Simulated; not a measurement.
## Molecular dynamics of ZnPNH$_{4}$ (part 1 of 3)

ZnPNH$_{4}$, computed with RKS LDA/def2-SVP.

It belongs to a series of runs on one base structure; here: dynamics from the highest image of the converged band. Figures and captions count atoms from 1; the log counts them from 0 in places.

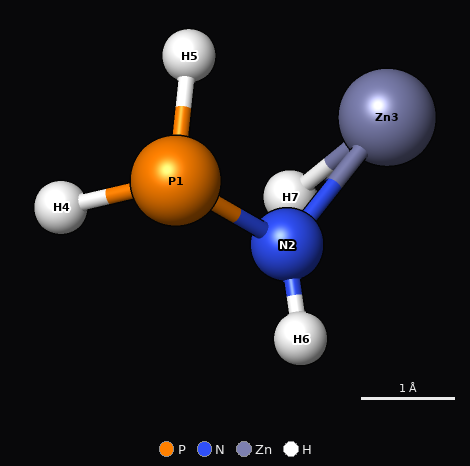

Fig. 1: The structure as given in the input (ball-and-stick view, seen at a tilt; atoms are numbered from 1 in the order of the input). Sticks mark near contacts.

**Input file**
```yaml
crystal:
  periodic: [false, false, false]
  atoms:
    - { symbol: P, position_ang: [-1.10485, 0.703125, -0.225624] }
    - { symbol: "N", position_ang: [0.130952, 0.002054, 0.742947] }
    - { symbol: Zn, position_ang: [1.924683, 0.268925, -0.020828] }
    - { symbol: H, position_ang: [-1.765524, -0.465787, -0.792646] }
    - { symbol: H, position_ang: [-0.225714, 0.901112, -1.382234] }
    - { symbol: H, position_ang: [-0.192482, -0.272571, 1.687482] }
    - { symbol: H, position_ang: [1.294235, -1.204959, -0.054897] }
basis:
  gaussian: { orbitals: def2-SVP }
hamiltonian:
  xc: lda
md:
  timestep: 0.5
  n_steps: 200
  ensemble: nve
  temperature: 300.0
  initial_velocities: maxwell_boltzmann
  seed: 11246
```

Run as:
```bash
dft run input.yaml --threads 2 --pin off --max-ram 3072MiB --backend cpu --events-out ev --progress --plain --runs-dir out
```

**The program's output**
```
Engine: dft, x86_64-unknown-linux-gnu
Functional definition: SPW92
  exchange = slater_x
  correlation = pw_c
969 factors; their error is unknown
mean field evaluation 1: about -59109.2398 eV, gradient 8.2e1 eV
mean field evaluation 2: about -59008.4286 eV, gradient 1.8e2 eV
mean field evaluation 4: about -59117.6918 eV, gradient 4.2e1 eV
mean field evaluation 8: about -59123.6630 eV, gradient 3.8e-1 eV
mean field evaluation 16: about -59123.6246 eV, gradient 2.0e-3 eV
mean field -59123.62456762 eV, -2172.7531274278 hartree, gradient 3.9e-5 eV, S^2 0.000000; 0 other end points of the search recorded, 0 dependent functions left out
the calculation of the forces begins
reference -59123.62460672 eV, -2172.7531288650 hartree; 28, 28 occupied and 55, 55 virtual orbitals, 969 factors
md step     0: t =     0.00 fs  T =   300.0 K  F+E_penalty+E_count = -59123.62456762 eV  E_kin = 0.193890 eV  conserved = -59123.43067762 eV  (29 SCF iters)
these checks for a lower state are left out or cut short: starts, cluster_reference, orbital_swaps, neighbouring_geometries, increment
969 factors; their error is unknown
mean field -59123.61902880 eV, -2172.7529238802 hartree, gradient 2.4e-5 eV, S^2 0.000000; 0 other end points of the search recorded, 0 dependent functions left out
the calculation of the forces begins
reference -59123.61906794 eV, -2172.7529253183 hartree; 28, 28 occupied and 55, 55 virtual orbitals, 969 factors
md step     1: t =     0.50 fs  T =   291.6 K  F+E_penalty+E_count = -59123.61902880 eV  E_kin = 0.188463 eV  conserved = -59123.43056587 eV  (30 SCF iters)
[... from here on the SCF iterations and repeated set-up lines of each step are left out, up to the last step ...]
md step     2: t =     1.00 fs  T =   268.6 K  F+E_penalty+E_count = -59123.60395734 eV  E_kin = 0.173628 eV  conserved = -59123.43032925 eV  (30 SCF iters)
md step     3: t =     1.50 fs  T =   236.6 K  F+E_penalty+E_count = -59123.58293490 eV  E_kin = 0.152893 eV  conserved = -59123.43004188 eV  (30 SCF iters)
md step     4: t =     2.00 fs  T =   202.0 K  F+E_penalty+E_count = -59123.56035941 eV  E_kin = 0.130564 eV  conserved = -59123.42979577 eV  (30 SCF iters)
md step     5: t =     2.50 fs  T =   170.8 K  F+E_penalty+E_count = -59123.54003070 eV  E_kin = 0.110372 eV  conserved = -59123.42965884 eV  (30 SCF iters)
md step     6: t =     3.00 fs  T =   146.2 K  F+E_penalty+E_count = -59123.52411234 eV  E_kin = 0.094473 eV  conserved = -59123.42963979 eV  (30 SCF iters)
md step     7: t =     3.50 fs  T =   128.9 K  F+E_penalty+E_count = -59123.51297478 eV  E_kin = 0.083283 eV  conserved = -59123.42969175 eV  (30 SCF iters)
md step     8: t =     4.00 fs  T =   117.8 K  F+E_penalty+E_count = -59123.50587185 eV  E_kin = 0.076122 eV  conserved = -59123.42975031 eV  (31 SCF iters)
md step     9: t =     4.50 fs  T =   111.6 K  F+E_penalty+E_count = -59123.50190413 eV  E_kin = 0.072131 eV  conserved = -59123.42977354 eV  (30 SCF iters)
md step    10: t =     5.00 fs  T =   109.7 K  F+E_penalty+E_count = -59123.50067261 eV  E_kin = 0.070915 eV  conserved = -59123.42975784 eV  (30 SCF iters)
md step    11: t =     5.50 fs  T =   112.4 K  F+E_penalty+E_count = -59123.50236434 eV  E_kin = 0.072636 eV  conserved = -59123.42972858 eV  (31 SCF iters)
md step    12: t =     6.00 fs  T =   120.2 K  F+E_penalty+E_count = -59123.50738923 eV  E_kin = 0.077669 eV  conserved = -59123.42972035 eV  (31 SCF iters)
md step    13: t =     6.50 fs  T =   133.2 K  F+E_penalty+E_count = -59123.51585840 eV  E_kin = 0.086098 eV  conserved = -59123.42976030 eV  (31 SCF iters)
md step    14: t =     7.00 fs  T =   150.6 K  F+E_penalty+E_count = -59123.52716234 eV  E_kin = 0.097303 eV  conserved = -59123.42985888 eV  (31 SCF iters)
md step    15: t =     7.50 fs  T =   169.9 K  F+E_penalty+E_count = -59123.53979854 eV  E_kin = 0.109789 eV  conserved = -59123.43000913 eV  (31 SCF iters)
md step    16: t =     8.00 fs  T =   187.7 K  F+E_penalty+E_count = -59123.55149154 eV  E_kin = 0.121307 eV  conserved = -59123.43018485 eV  (31 SCF iters)
md step    17: t =     8.50 fs  T =   200.0 K  F+E_penalty+E_count = -59123.55960577 eV  E_kin = 0.129261 eV  conserved = -59123.43034459 eV  (31 SCF iters)
md step    18: t =     9.00 fs  T =   203.2 K  F+E_penalty+E_count = -59123.56179847 eV  E_kin = 0.131360 eV  conserved = -59123.43043805 eV  (31 SCF iters)
md step    19: t =     9.50 fs  T =   195.6 K  F+E_penalty+E_count = -59123.55680792 eV  E_kin = 0.126391 eV  conserved = -59123.43041681 eV  (31 SCF iters)
md step    20: t =    10.00 fs  T =   177.8 K  F+E_penalty+E_count = -59123.54518636 eV  E_kin = 0.114932 eV  conserved = -59123.43025388 eV  (31 SCF iters)
md step    21: t =    10.50 fs  T =   154.3 K  F+E_penalty+E_count = -59123.52968174 eV  E_kin = 0.099716 eV  conserved = -59123.42996608 eV  (31 SCF iters)
md step    22: t =    11.00 fs  T =   132.0 K  F+E_penalty+E_count = -59123.51494076 eV  E_kin = 0.085318 eV  conserved = -59123.42962301 eV  (31 SCF iters)
md step    23: t =    11.50 fs  T =   119.2 K  F+E_penalty+E_count = -59123.50637980 eV  E_kin = 0.077042 eV  conserved = -59123.42933815 eV  (30 SCF iters)
md step    24: t =    12.00 fs  T =   122.6 K  F+E_penalty+E_count = -59123.50843967 eV  E_kin = 0.079219 eV  conserved = -59123.42922109 eV  (30 SCF iters)
md step    25: t =    12.50 fs  T =   144.8 K  F+E_penalty+E_count = -59123.52293162 eV  E_kin = 0.093613 eV  conserved = -59123.42931900 eV  (30 SCF iters)
md step    26: t =    13.00 fs  T =   183.7 K  F+E_penalty+E_count = -59123.54833291 eV  E_kin = 0.118746 eV  conserved = -59123.42958651 eV  (30 SCF iters)
md step    27: t =    13.50 fs  T =   233.0 K  F+E_penalty+E_count = -59123.58047598 eV  E_kin = 0.150568 eV  conserved = -59123.42990787 eV  (30 SCF iters)
md step    28: t =    14.00 fs  T =   284.9 K  F+E_penalty+E_count = -59123.61430505 eV  E_kin = 0.184149 eV  conserved = -59123.43015635 eV  (30 SCF iters)
md step    29: t =    14.50 fs  T =   333.6 K  F+E_penalty+E_count = -59123.64582430 eV  E_kin = 0.215576 eV  conserved = -59123.43024837 eV  (30 SCF iters)
md step    30: t =    15.00 fs  T =   376.4 K  F+E_penalty+E_count = -59123.67342073 eV  E_kin = 0.243258 eV  conserved = -59123.43016296 eV  (30 SCF iters)
md step    31: t =    15.50 fs  T =   415.2 K  F+E_penalty+E_count = -59123.69824236 eV  E_kin = 0.268313 eV  conserved = -59123.42992896 eV  (30 SCF iters)
md step    32: t =    16.00 fs  T =   455.2 K  F+E_penalty+E_count = -59123.72380320 eV  E_kin = 0.294206 eV  conserved = -59123.42959671 eV  (31 SCF iters)
md step    33: t =    16.50 fs  T =   504.4 K  F+E_penalty+E_count = -59123.75521494 eV  E_kin = 0.325999 eV  conserved = -59123.42921636 eV  (30 SCF iters)
md step    34: t =    17.00 fs  T =   571.8 K  F+E_penalty+E_count = -59123.79839861 eV  E_kin = 0.369572 eV  conserved = -59123.42882677 eV  (29 SCF iters)
md step    35: t =    17.50 fs  T =   666.9 K  F+E_penalty+E_count = -59123.85947149 eV  E_kin = 0.431018 eV  conserved = -59123.42845331 eV  (29 SCF iters)
md step    36: t =    18.00 fs  T =   798.7 K  F+E_penalty+E_count = -59123.94433906 eV  E_kin = 0.516215 eV  conserved = -59123.42812368 eV  (30 SCF iters)
md step    37: t =    18.50 fs  T =   975.4 K  F+E_penalty+E_count = -59124.05831486 eV  E_kin = 0.630417 eV  conserved = -59123.42789741 eV  (30 SCF iters)
md step    38: t =    19.00 fs  T =  1202.8 K  F+E_penalty+E_count = -59124.20532903 eV  E_kin = 0.777395 eV  conserved = -59123.42793426 eV  (30 SCF iters)
md step    39: t =    19.50 fs  T =  1481.0 K  F+E_penalty+E_count = -59124.38577192 eV  E_kin = 0.957160 eV  conserved = -59123.42861206 eV  (30 SCF iters)
md step    40: t =    20.00 fs  T =  1795.9 K  F+E_penalty+E_count = -59124.59135117 eV  E_kin = 1.160674 eV  conserved = -59123.43067756 eV  (29 SCF iters)
md step    41: t =    20.50 fs  T =  2104.1 K  F+E_penalty+E_count = -59124.79512921 eV  E_kin = 1.359895 eV  conserved = -59123.43523438 eV  (30 SCF iters)
md step    42: t =    21.00 fs  T =  2313.1 K  F+E_penalty+E_count = -59124.93787296 eV  E_kin = 1.494928 eV  conserved = -59123.44294517 eV  (28 SCF iters)
md step    43: t =    21.50 fs  T =  2279.8 K  F+E_penalty+E_count = -59124.92455958 eV  E_kin = 1.473426 eV  conserved = -59123.45113373 eV  (27 SCF iters)
md step    44: t =    22.00 fs  T =  1894.3 K  F+E_penalty+E_count = -59124.67379763 eV  E_kin = 1.224317 eV  conserved = -59123.44948023 eV  (29 SCF iters)
md step    45: t =    22.50 fs  T =  1294.8 K  F+E_penalty+E_count = -59124.26484847 eV  E_kin = 0.836818 eV  conserved = -59123.42803055 eV  (28 SCF iters)
md step    46: t =    23.00 fs  T =   965.3 K  F+E_penalty+E_count = -59124.03272635 eV  E_kin = 0.623886 eV  conserved = -59123.40884061 eV  (27 SCF iters)
md step    47: t =    23.50 fs  T =  1261.7 K  F+E_penalty+E_count = -59124.23932925 eV  E_kin = 0.815450 eV  conserved = -59123.42387900 eV  (28 SCF iters)
md step    48: t =    24.00 fs  T =  1908.1 K  F+E_penalty+E_count = -59124.68089482 eV  E_kin = 1.233193 eV  conserved = -59123.44770199 eV  (28 SCF iters)
md step    49: t =    24.50 fs  T =  2389.5 K  F+E_penalty+E_count = -59124.99709402 eV  E_kin = 1.544362 eV  conserved = -59123.45273236 eV  (28 SCF iters)
md step    50: t =    25.00 fs  T =  2501.4 K  F+E_penalty+E_count = -59125.06247670 eV  E_kin = 1.616662 eV  conserved = -59123.44581494 eV  (29 SCF iters)
md step    51: t =    25.50 fs  T =  2324.5 K  F+E_penalty+E_count = -59124.94019855 eV  E_kin = 1.502320 eV  conserved = -59123.43787901 eV  (29 SCF iters)
md step    52: t =    26.00 fs  T =  2008.2 K  F+E_penalty+E_count = -59124.73039106 eV  E_kin = 1.297890 eV  conserved = -59123.43250084 eV  (29 SCF iters)
md step    53: t =    26.50 fs  T =  1666.8 K  F+E_penalty+E_count = -59124.50682373 eV  E_kin = 1.077265 eV  conserved = -59123.42955850 eV  (29 SCF iters)
md step    54: t =    27.00 fs  T =  1366.5 K  F+E_penalty+E_count = -59124.31139396 eV  E_kin = 0.883164 eV  conserved = -59123.42822978 eV  (29 SCF iters)
md step    55: t =    27.50 fs  T =  1138.0 K  F+E_penalty+E_count = -59124.16335871 eV  E_kin = 0.735519 eV  conserved = -59123.42783953 eV  (29 SCF iters)
md step    56: t =    28.00 fs  T =   990.8 K  F+E_penalty+E_count = -59124.06831501 eV  E_kin = 0.640380 eV  conserved = -59123.42793512 eV  (29 SCF iters)
md step    57: t =    28.50 fs  T =   922.8 K  F+E_penalty+E_count = -59124.02460573 eV  E_kin = 0.596389 eV  conserved = -59123.42821672 eV  (29 SCF iters)
md step    58: t =    29.00 fs  T =   927.2 K  F+E_penalty+E_count = -59124.02771902 eV  E_kin = 0.599236 eV  conserved = -59123.42848291 eV  (30 SCF iters)
md step    59: t =    29.50 fs  T =   997.5 K  F+E_penalty+E_count = -59124.07331622 eV  E_kin = 0.644709 eV  conserved = -59123.42860772 eV  (30 SCF iters)
md step    60: t =    30.00 fs  T =  1130.5 K  F+E_penalty+E_count = -59124.15917513 eV  E_kin = 0.730636 eV  conserved = -59123.42853958 eV  (30 SCF iters)
md step    61: t =    30.50 fs  T =  1327.1 K  F+E_penalty+E_count = -59124.28600707 eV  E_kin = 0.857678 eV  conserved = -59123.42832919 eV  (29 SCF iters)
md step    62: t =    31.00 fs  T =  1591.4 K  F+E_penalty+E_count = -59124.45673165 eV  E_kin = 1.028547 eV  conserved = -59123.42818506 eV  (29 SCF iters)
md step    63: t =    31.50 fs  T =  1926.1 K  F+E_penalty+E_count = -59124.67340513 eV  E_kin = 1.244844 eV  conserved = -59123.42856138 eV  (30 SCF iters)
md step    64: t =    32.00 fs  T =  2321.4 K  F+E_penalty+E_count = -59124.93062598 eV  E_kin = 1.500353 eV  conserved = -59123.43027341 eV  (30 SCF iters)
md step    65: t =    32.50 fs  T =  2737.7 K  F+E_penalty+E_count = -59125.20396788 eV  E_kin = 1.769343 eV  conserved = -59123.43462438 eV  (29 SCF iters)
md step    66: t =    33.00 fs  T =  3078.0 K  F+E_penalty+E_count = -59125.43252040 eV  E_kin = 1.989309 eV  conserved = -59123.44321106 eV  (27 SCF iters)
md step    67: t =    33.50 fs  T =  3165.2 K  F+E_penalty+E_count = -59125.50149948 eV  E_kin = 2.045688 eV  conserved = -59123.45581114 eV  (29 SCF iters)
md step    68: t =    34.00 fs  T =  2783.6 K  F+E_penalty+E_count = -59125.26225823 eV  E_kin = 1.799063 eV  conserved = -59123.46319563 eV  (29 SCF iters)
md step    69: t =    34.50 fs  T =  1926.5 K  F+E_penalty+E_count = -59124.68813808 eV  E_kin = 1.245088 eV  conserved = -59123.44304998 eV  (27 SCF iters)
md step    70: t =    35.00 fs  T =  1163.0 K  F+E_penalty+E_count = -59124.15426624 eV  E_kin = 0.751653 eV  conserved = -59123.40261368 eV  (27 SCF iters)
md step    71: t =    35.50 fs  T =  1271.3 K  F+E_penalty+E_count = -59124.23127282 eV  E_kin = 0.821620 eV  conserved = -59123.40965303 eV  (28 SCF iters)
md step    72: t =    36.00 fs  T =  2127.5 K  F+E_penalty+E_count = -59124.82563376 eV  E_kin = 1.375011 eV  conserved = -59123.45062242 eV  (28 SCF iters)
md step    73: t =    36.50 fs  T =  2902.9 K  F+E_penalty+E_count = -59125.33949769 eV  E_kin = 1.876117 eV  conserved = -59123.46338067 eV  (28 SCF iters)
md step    74: t =    37.00 fs  T =  3159.9 K  F+E_penalty+E_count = -59125.49581247 eV  E_kin = 2.042275 eV  conserved = -59123.45353734 eV  (29 SCF iters)
md step    75: t =    37.50 fs  T =  2980.8 K  F+E_penalty+E_count = -59125.36816981 eV  E_kin = 1.926522 eV  conserved = -59123.44164782 eV  (29 SCF iters)
md step    76: t =    38.00 fs  T =  2582.6 K  F+E_penalty+E_count = -59125.10320316 eV  E_kin = 1.669147 eV  conserved = -59123.43405595 eV  (29 SCF iters)
md step    77: t =    38.50 fs  T =  2126.8 K  F+E_penalty+E_count = -59124.80472171 eV  E_kin = 1.374569 eV  conserved = -59123.43015300 eV  (29 SCF iters)
md step    78: t =    39.00 fs  T =  1702.4 K  F+E_penalty+E_count = -59124.52864458 eV  E_kin = 1.100280 eV  conserved = -59123.42836420 eV  (29 SCF iters)
md step    79: t =    39.50 fs  T =  1352.0 K  F+E_penalty+E_count = -59124.30141834 eV  E_kin = 0.873809 eV  conserved = -59123.42760887 eV  (29 SCF iters)
md step    80: t =    40.00 fs  T =  1094.3 K  F+E_penalty+E_count = -59124.13457476 eV  E_kin = 0.707259 eV  conserved = -59123.42731547 eV  (28 SCF iters)
md step    81: t =    40.50 fs  T =   937.0 K  F+E_penalty+E_count = -59124.03279385 eV  E_kin = 0.605577 eV  conserved = -59123.42721704 eV  (29 SCF iters)
md step    82: t =    41.00 fs  T =   882.8 K  F+E_penalty+E_count = -59123.99775050 eV  E_kin = 0.570551 eV  conserved = -59123.42719956 eV  (28 SCF iters)
md step    83: t =    41.50 fs  T =   932.3 K  F+E_penalty+E_count = -59124.02979697 eV  E_kin = 0.602573 eV  conserved = -59123.42722351 eV  (29 SCF iters)
md step    84: t =    42.00 fs  T =  1085.0 K  F+E_penalty+E_count = -59124.12855672 eV  E_kin = 0.701244 eV  conserved = -59123.42731298 eV  (30 SCF iters)
md step    85: t =    42.50 fs  T =  1338.4 K  F+E_penalty+E_count = -59124.29262001 eV  E_kin = 0.865040 eV  conserved = -59123.42758019 eV  (29 SCF iters)
md step    86: t =    43.00 fs  T =  1685.9 K  F+E_penalty+E_count = -59124.51792394 eV  E_kin = 1.089628 eV  conserved = -59123.42829624 eV  (29 SCF iters)
md step    87: t =    43.50 fs  T =  2110.2 K  F+E_penalty+E_count = -59124.79382914 eV  E_kin = 1.363828 eV  conserved = -59123.43000146 eV  (30 SCF iters)
md step    88: t =    44.00 fs  T =  2571.2 K  F+E_penalty+E_count = -59125.09542004 eV  E_kin = 1.661786 eV  conserved = -59123.43363430 eV  (29 SCF iters)
md step    89: t =    44.50 fs  T =  2986.7 K  F+E_penalty+E_count = -59125.37074953 eV  E_kin = 1.930310 eV  conserved = -59123.44043979 eV  (29 SCF iters)
md step    90: t =    45.00 fs  T =  3211.3 K  F+E_penalty+E_count = -59125.52618852 eV  E_kin = 2.075480 eV  conserved = -59123.45070833 eV  (29 SCF iters)
md step    91: t =    45.50 fs  T =  3052.8 K  F+E_penalty+E_count = -59125.43229007 eV  E_kin = 1.973013 eV  conserved = -59123.45927751 eV  (28 SCF iters)
md step    92: t =    46.00 fs  T =  2419.9 K  F+E_penalty+E_count = -59125.01457587 eV  E_kin = 1.563966 eV  conserved = -59123.45061000 eV  (29 SCF iters)
md step    93: t =    46.50 fs  T =  1618.5 K  F+E_penalty+E_count = -59124.46462543 eV  E_kin = 1.046060 eV  conserved = -59123.41856567 eV  (27 SCF iters)
md step    94: t =    47.00 fs  T =  1312.7 K  F+E_penalty+E_count = -59124.25425529 eV  E_kin = 0.848420 eV  conserved = -59123.40583527 eV  (27 SCF iters)
md step    95: t =    47.50 fs  T =  1737.4 K  F+E_penalty+E_count = -59124.55650346 eV  E_kin = 1.122857 eV  conserved = -59123.43364611 eV  (27 SCF iters)
md step    96: t =    48.00 fs  T =  2373.3 K  F+E_penalty+E_count = -59124.98819639 eV  E_kin = 1.533877 eV  conserved = -59123.45431899 eV  (27 SCF iters)
md step    97: t =    48.50 fs  T =  2707.2 K  F+E_penalty+E_count = -59125.20183224 eV  E_kin = 1.749691 eV  conserved = -59123.45214096 eV  (28 SCF iters)
md step    98: t =    49.00 fs  T =  2663.7 K  F+E_penalty+E_count = -59125.16415510 eV  E_kin = 1.721547 eV  conserved = -59123.44260762 eV  (29 SCF iters)
md step    99: t =    49.50 fs  T =  2391.1 K  F+E_penalty+E_count = -59124.98048077 eV  E_kin = 1.545338 eV  conserved = -59123.43514265 eV  (28 SCF iters)
md step   100: t =    50.00 fs  T =  2038.4 K  F+E_penalty+E_count = -59124.74847667 eV  E_kin = 1.317443 eV  conserved = -59123.43103333 eV  (28 SCF iters)
md step   101: t =    50.50 fs  T =  1696.1 K  F+E_penalty+E_count = -59124.52534293 eV  E_kin = 1.096170 eV  conserved = -59123.42917309 eV  (29 SCF iters)
md step   102: t =    51.00 fs  T =  1407.0 K  F+E_penalty+E_count = -59124.33781890 eV  E_kin = 0.909354 eV  conserved = -59123.42846471 eV  (28 SCF iters)
md step   103: t =    51.50 fs  T =  1188.5 K  F+E_penalty+E_count = -59124.19634681 eV  E_kin = 0.768109 eV  conserved = -59123.42823803 eV  (29 SCF iters)
md step   104: t =    52.00 fs  T =  1046.4 K  F+E_penalty+E_count = -59124.10445651 eV  E_kin = 0.676304 eV  conserved = -59123.42815226 eV  (29 SCF iters)
md step   105: t =    52.50 fs  T =   983.5 K  F+E_penalty+E_count = -59124.06369131 eV  E_kin = 0.635630 eV  conserved = -59123.42806088 eV  (29 SCF iters)
md step   106: t =    53.00 fs  T =  1002.4 K  F+E_penalty+E_count = -59124.07576344 eV  E_kin = 0.647843 eV  conserved = -59123.42792063 eV  (29 SCF iters)
md step   107: t =    53.50 fs  T =  1106.9 K  F+E_penalty+E_count = -59124.14316029 eV  E_kin = 0.715401 eV  conserved = -59123.42775908 eV  (28 SCF iters)
md step   108: t =    54.00 fs  T =  1301.2 K  F+E_penalty+E_count = -59124.26867526 eV  E_kin = 0.840985 eV  conserved = -59123.42768989 eV  (28 SCF iters)
```

Timing: the LDA/def2-SVP dynamics run behind this (7 atoms in its input) needed 84 s of wall time on 2 threads of Intel Xeon 6975P-C (Granite Rapids), with a peak memory of 0.13 GiB. The host was shared, and the program was a development build.
